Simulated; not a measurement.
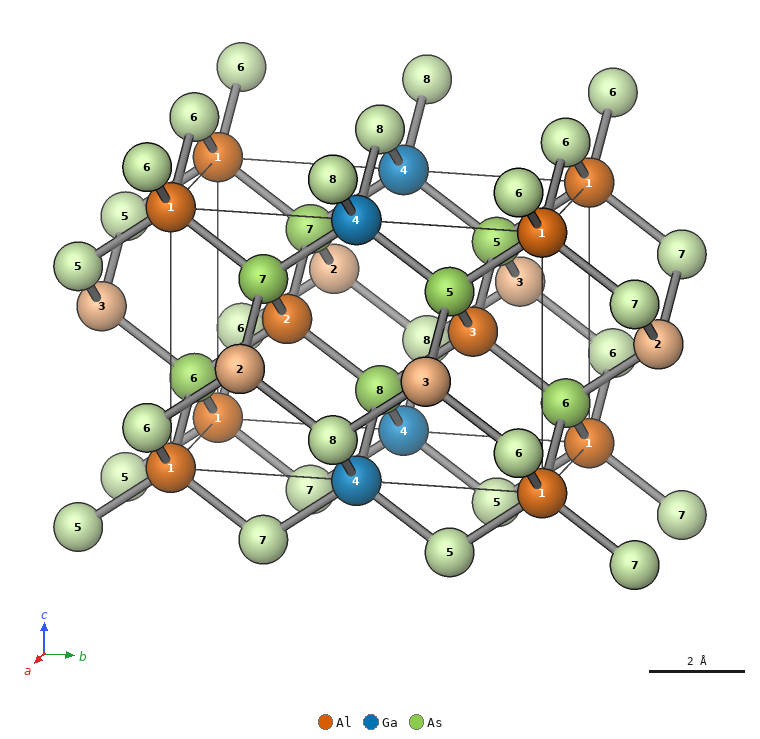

Fig. 1: The starting structure (ball-and-stick view of the cell of the calculation, seen slightly off an axis; neighbours outside the cell are drawn fainter; atoms are numbered from 1 in the order of the input). An atom can appear more than once, as a periodic image. Near neighbours in the periodic cell (some may lie outside the picture): Al has 4 As at 2.48 Å; Ga has 4 As at 2.49 Å; As has 3 Al at 2.48 Å and 1 Ga at 2.49 Å; As has 4 Al at 2.48 Å; As has 2 Al at 2.48 Å and 2 Ga at 2.49 Å.

**Run report: Al3GaAs4, geometry relaxation (part 1 of 2)**

Al3GaAs4 (Pmm2, 8 atoms in the cell), computed with DFT PBE, scalar-relativistic, plane waves, PAW, no spin polarisation.

The structure was made by a generator, so it may or may not be a known phase. Figures and captions count atoms from 1; the log counts them from 0 in places.

Input file
```yaml
crystal:
  lattice:
    - [4.0552462, 0.0, 0.0]
    - [0.0, 8.1095034, 0.0]
    - [0.0, 0.0, 5.7294873]
  atoms:
    - { symbol: Al, position: [0.0, 0.0, 0.000348] }
    - { symbol: Al, position: [0.5, 0.249731, 0.500012] }
    - { symbol: Al, position: [0.5, 0.750269, 0.500012] }
    - { symbol: Ga, position: [0.0, 0.5, 0.999842] }
    - { symbol: As, position: [0.0, 0.750796, 0.749133] }
    - { symbol: As, position: [0.5, 0.0, 0.249882] }
    - { symbol: As, position: [0.0, 0.249204, 0.749133] }
    - { symbol: As, position: [0.5, 0.5, 0.251639] }
basis:
  ecutwfc: 420
kpoints:
  mp_grid: { grid: [8, 4, 6] }
hamiltonian:
  xc: pbe
scf:
  occupations: { method: fixed }
output:
  forces: true
  stress: true
  eigenvalues: true
relax:
  adjacent_minimum: "off"
  f_tol: 0.001
  max_steps: 60
  cell: { stress_tol: 0.01 }
```

Run on 4 threads of Intel Xeon (Granite Rapids), 32 GiB of memory available, shared host.

Run as:
```bash
dft run input.yaml --threads 4 --pin off --max-ram 8192MiB --backend cpu --events-out ev --progress --plain --runs-dir out
```

What the program printed
```
Engine: dft, x86_64-unknown-linux-gnu
Pseudopotentials: kind: paw
Pseudopotential: Al, paw, valence charge 3, recommended cutoff 420 eV (normal), Al.paw
Pseudopotential: Ga, paw, valence charge 13, recommended cutoff 420 eV (normal), Ga.paw
Pseudopotential: As, paw, valence charge 15, recommended cutoff 420 eV (normal), As.paw
Functional definition: PBE
  parameter kappa = 0.804
  parameter beta = 0.06672455060314922
  exchange = pbe_x(kappa = kappa, mu = beta*pi^2/3)
  correlation = pbe_c(beta = beta)
Crystal: 8 atoms, lattice volume = 188.420 Å³
Basis set: ecut = 420 eV, 3713 PW (Γ), exchange–correlation on 60×120×80 points (8 copies of the dense FFT grid, shifted against one another)
Bands: 50, of which v1, the nominal top of the filled ones, is band 41 counted from 1 (40 counted from 0)
Symmetry: 4 space group operations
Space group: Pmm2 (ITA 25), of the structure as read, at distance tolerance 5.7e-5 Å
k-points: 60 of 192 (time reversal used)
Non-local potential: Al, projectors of the file, l = 0: 2, l = 1: 2, l = 2: 1
Non-local potential: Ga, projectors of the file, l = 0: 2, l = 1: 2, l = 2: 3, l = 3: 1
Non-local potential: As, projectors of the file, l = 0: 2, l = 1: 2, l = 2: 3, l = 3: 1
PAW form: soft (Blöchl's): semilocal exchange-correlation on the pseudo side does not see the compensation charge
PAW one-centre angular grid: Al, 110 points (default); XC on 64 Gauss nodes
PAW one-centre angular grid: Ga, 590 points (default); XC on 64 Gauss nodes
PAW one-centre angular grid: As, 590 points (default); XC on 64 Gauss nodes
Initial density: superposition of atomic densities (neutral atoms: chi_scale 0, normalization atom), corrected by the library's trained network
Initial wavefunctions: pseudopotential atomic-orbital guess
Functional: x = pbe(κ = 0.804, μ = 0.2195149727645171), c = pbe(β = 0.06672455060314922)
SCF iter   1: F=—  HF=-24823.690764 eV  |F-HF|=—  |Δ(HF+E_count)|=         —  Δρ=1.75e-3  dr2=1.15e-2  ethr=1.77e-3  ⟨swp⟩=4.7  Hψ=9840  notcnv=0  defer=368
preconditioner: auto → Resta (q_TF=auto, 2.375 Å⁻¹)  ε∞=3.6  [insulator: Δε(μ)=1.291 eV  Ē_g=10.781 eV  n_scr=44 (ndim 8)  ℏωp=17.5 eV  f_vac=0.025  ε∞_Penn≈3.6]
SCF iter   2: F=—  HF=-24823.686890 eV  |F-HF|=—  |Δ(HF+E_count)|=   3.87e-3  Δρ=9.16e-4  dr2=2.95e-3  ethr=1.41e-5  ⟨swp⟩=2.0  Hψ=4863  notcnv=0  defer=420
SCF iter   3: F=—  HF=-24823.686767 eV  |F-HF|=—  |Δ(HF+E_count)|=   1.23e-4  Δρ=4.98e-4  dr2=4.14e-4  ethr=3.60e-6  ⟨swp⟩=2.0  Hψ=4174  notcnv=0  defer=420
SCF iter   4: F=—  HF=-24823.686484 eV  |F-HF|=—  |Δ(HF+E_count)|=   2.83e-4  Δρ=1.63e-4  dr2=7.93e-5  ethr=5.05e-7  ⟨swp⟩=2.0  Hψ=4129  notcnv=0  defer=391
SCF iter   5: F=—  HF=-24823.686634 eV  |F-HF|=—  |Δ(HF+E_count)|=   1.49e-4  Δρ=4.78e-5  dr2=6.16e-6  ethr=9.68e-8  ⟨swp⟩=2.0  Hψ=5254  notcnv=0  defer=227
SCF iter   6: F=—  HF=-24823.686637 eV  |F-HF|=—  |Δ(HF+E_count)|=   3.18e-6  Δρ=2.41e-5  dr2=1.30e-6  ethr=7.51e-9  ⟨swp⟩=2.0  Hψ=5254  notcnv=0  defer=229
SCF iter   7: F=-24823.686637 eV  HF=-24823.686637 eV  |F-HF|=2.71e-7  |Δ(HF+E_count)|=   1.36e-7  Δρ=7.86e-6  dr2=8.79e-8  ethr=1.22e-10  ⟨swp⟩=10.7  Hψ=17426  notcnv=0
SCF 1 converged in 7 iterations: F = -24823.686637 eV  dr2 = 8.79e-8
  greatest PAW one-centre occupation: 0.999 electrons in one spin orbital (limit 2), on the As atom at site 7 (counted from 0), in its partial waves of l = 2
relax step   1: F+E_penalty+E_count = -24823.68663737 eV  Δ(F+E_penalty+E_count) = +0.000e0 eV  max|allowed force component| = 1.321e-3 eV/Å  Δτ_max = 0.0000 Å  P = -0.001 GPa  Ω = 188.420 Å³  (7 SCF iters, dr2 threshold 1.00e-7 eV, accepted)
Crystal: 8 atoms, lattice volume = 188.419 Å³
Initial density: handed on by an earlier stage of this run
Initial wavefunctions: those handed on with the density
iter 1 solved again at ethr=3.84e-10 eV; its pass at ethr=3.10e-3 eV (dr2=3.15e-7 eV) is discarded
SCF iter   1: F=—  HF=-24823.686545 eV  |F-HF|=—  |Δ(HF+E_count)|=         —  Δρ=1.69e-5  dr2=3.41e-7  ethr=3.84e-10  ⟨swp⟩=2.0  Hψ=10925  notcnv=0  defer=17
preconditioner: auto → Resta (q_TF=auto, 2.375 Å⁻¹)  ε∞=3.6  [insulator: Δε(μ)=1.300 eV  Ē_g=10.779 eV  n_scr=44 (ndim 8)  ℏωp=17.5 eV  f_vac=0.020  ε∞_Penn≈3.6]
SCF iter   2: F=—  HF=-24823.686638 eV  |F-HF|=—  |Δ(HF+E_count)|=   9.28e-5  Δρ=9.48e-6  dr2=1.18e-7  ethr=3.84e-10  ⟨swp⟩=2.0  Hψ=3746  notcnv=0  defer=17
SCF iter   3: F=—  HF=-24823.686638 eV  |F-HF|=—  |Δ(HF+E_count)|=   1.45e-7  Δρ=1.72e-6  dr2=6.90e-9  ethr=1.44e-10  ⟨swp⟩=2.0  Hψ=4030  notcnv=0  defer=17
SCF iter   4: F=—  HF=-24823.686638 eV  |F-HF|=—  |Δ(HF+E_count)|=   5.45e-9  Δρ=7.99e-7  dr2=1.38e-9  ethr=8.42e-12  ⟨swp⟩=2.0  Hψ=4954  notcnv=0  defer=17
SCF iter   5: F=—  HF=-24823.686638 eV  |F-HF|=—  |Δ(HF+E_count)|=   2.04e-9  Δρ=3.39e-7  dr2=2.51e-10  ethr=1.68e-12  ⟨swp⟩=2.0  Hψ=4054  notcnv=0  defer=17
SCF iter   6: F=-24823.686638 eV  HF=-24823.686638 eV  |F-HF|=3.64e-11  |Δ(HF+E_count)|=  3.06e-10  Δρ=1.28e-7  dr2=3.64e-11  ethr=1.00e-12  ⟨swp⟩=7.2  Hψ=12603  notcnv=0
SCF 2 converged in 6 iterations: F = -24823.686638 eV  dr2 = 3.64e-11
relax step   2: F+E_penalty+E_count = -24823.68663834 eV  Δ(F+E_penalty+E_count) = -9.728e-7 eV  max|allowed force component| = 4.612e-4 eV/Å  Δτ_max = 0.0002 Å  P = +0.000 GPa  Ω = 188.419 Å³  energy of the carried Pulay correction = +2.377e-7 eV  (6 SCF iters, dr2 threshold 1.09e-10 eV, accepted)
Initial wavefunctions: pseudopotential atomic-orbital guess (no wavefunctions were taken with the density)
iter 1 solved again at ethr=9.13e-8 eV; its pass at ethr=3.10e-3 eV (dr2=7.48e-5 eV) is discarded
SCF iter   1: F=—  HF=-24823.686543 eV  |F-HF|=—  |Δ(HF+E_count)|=         —  Δρ=1.48e-6  dr2=4.45e-9  ethr=9.13e-8  ⟨swp⟩=3.0  Hψ=16200  notcnv=0  defer=419
eigensolver tolerance schedule: the retry pair's looser diagonalisation over-reported the residual by 16819.95 of it (diagonalisation noise at 0.98 of the residual, at the tolerance the schedule requests for it); recorded, not acted on — ethr = c·dr2/N_el stays at c = 1.0e-1
preconditioner: auto → Resta (q_TF=auto, 2.375 Å⁻¹)  ε∞=3.6  [insulator: Δε(μ)=1.300 eV  Ē_g=10.783 eV  n_scr=44 (ndim 8)  ℏωp=17.5 eV  f_vac=0.020  ε∞_Penn≈3.6]
SCF iter   2: F=—  HF=-24823.686636 eV  |F-HF|=—  |Δ(HF+E_count)|=   9.22e-5  Δρ=8.70e-7  dr2=1.64e-9  ethr=5.43e-12  ⟨swp⟩=3.0  Hψ=6500  notcnv=0  defer=335
SCF iter   3: F=—  HF=-24823.686636 eV  |F-HF|=—  |Δ(HF+E_count)|=  3.86e-10  Δρ=5.16e-7  dr2=5.99e-10  ethr=2.00e-12  ⟨swp⟩=2.5  Hψ=3857  notcnv=0  defer=335
SCF iter   4: F=—  HF=-24823.686636 eV  |F-HF|=—  |Δ(HF+E_count)|=  3.64e-11  Δρ=3.69e-7  dr2=2.88e-10  ethr=1.00e-12  ⟨swp⟩=1.0  Hψ=2794  notcnv=0  defer=335
SCF iter   5: F=—  HF=-24823.686636 eV  |F-HF|=—  |Δ(HF+E_count)|=  7.28e-12  Δρ=1.09e-7  dr2=2.20e-11  ethr=1.00e-12  ⟨swp⟩=1.7  Hψ=2981  notcnv=0  defer=335
SCF iter   6: F=-24823.686636 eV  HF=-24823.686636 eV  |F-HF|=3.64e-12  |Δ(HF+E_count)|=    0.00e0  Δρ=1.78e-8  dr2=8.37e-13  ethr=1.00e-12  ⟨swp⟩=11.7  Hψ=17108  notcnv=0
SCF 3 converged in 6 iterations: F = -24823.686636 eV  dr2 = 8.37e-13
relax step   3: F+E_penalty+E_count = -24823.68663551 eV  Δ(F+E_penalty+E_count) = +2.831e-6 eV  max|allowed force component| = 4.607e-4 eV/Å  Δτ_max = 0.0000 Å  P = +0.000 GPa  Ω = 188.419 Å³  stress off target by 1.24e-3 GPa  SCF on the basis re-selected at this cell (its energy is not comparable with the rows above)  (6 SCF iters)
```

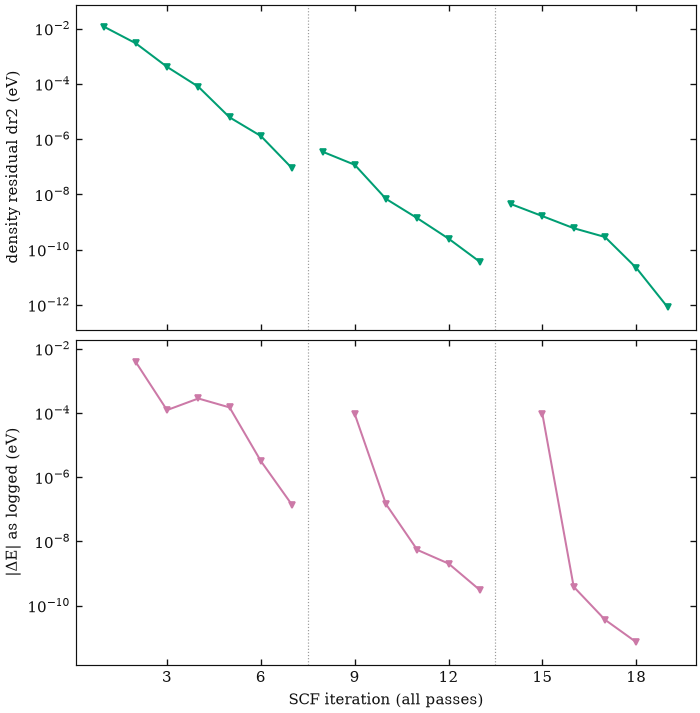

Fig. 2: Convergence of the self-consistent field: density residual dr2 and size of the energy change against the SCF iteration. The dotted lines part the SCF passes of the relaxation: geometry steps, rejected trials and re-solves on a re-selected basis. The passes take 7, 6 and 6 iterations.

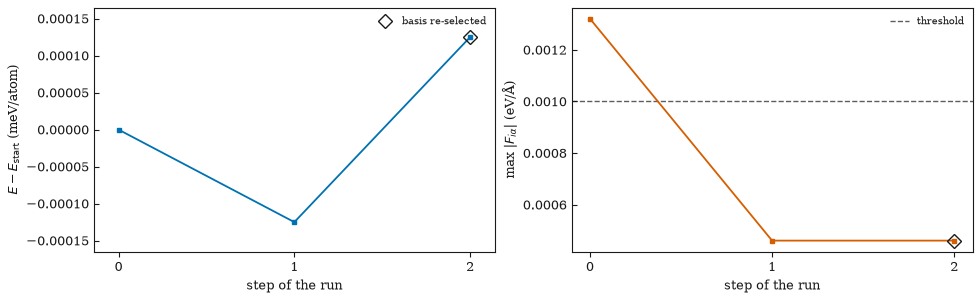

Fig. 3: Progress of the relaxation, step by step (the first geometry is step 0 here and step 1 in the log). After 1 geometry step the energy has fallen by next to nothing (0.0 meV per atom). The largest force component goes from 0.0013 to 0.00046 eV/Å. Pressure: 0.00 GPa at the start and 0.00 GPa at the end. No atom moves by more than 0.005 Å. The cell doesn't change. The space group stays Pmm2 (No. 25). A last SCF at the same geometry on a re-selected plane-wave basis shifts the energy by +0.0 meV per atom.

Timing: the PBE cell relaxation behind this (8 atoms in its input) took 20 s of wall time on 4 threads of Intel Xeon 6975P-C (Granite Rapids). The machine was shared with other jobs. The program was a development build.
